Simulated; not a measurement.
# Layer-resolved density of states of 1T-IrS₂ bilayer

The density of states of 1T-IrS₂ bilayer, projected onto the atoms of each layer (PBE-D3(BJ), 18 × 18 k-points in the plane). Symbols along the top name the layers, the dashed line is the Fermi level. The brightest or darkest 1 % of values share one colour.

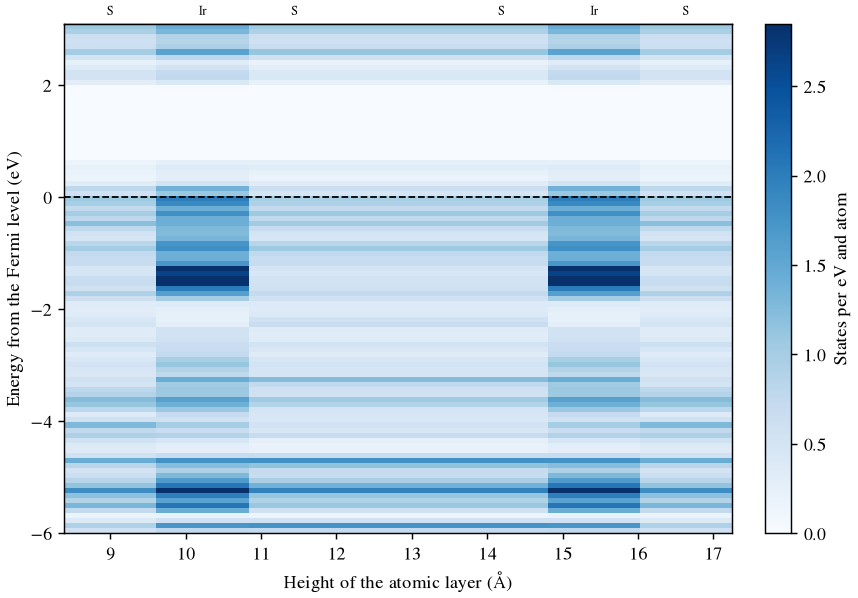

Within 1 eV of the Fermi level the Ir layers at 10.2 and 15.4 Å have the most states, 0.98 per eV and atom, and the S layers at 9.0, 11.4, 14.2 and 16.6 Å the fewest, 0.53. Only some of the empty bands were computed, so the map stops below the last of them and may lack states near its top. Spin–orbit coupling is left out. Whether such a sheet can be made isn't tested here.

Run time: 56 s on 4 threads of Arm Neoverse N1, shared host (SCF, bands and DOS, PBE-D3(BJ), IrS2, 6 atoms, k-mesh 18×18×1, cutoff 420 eV).
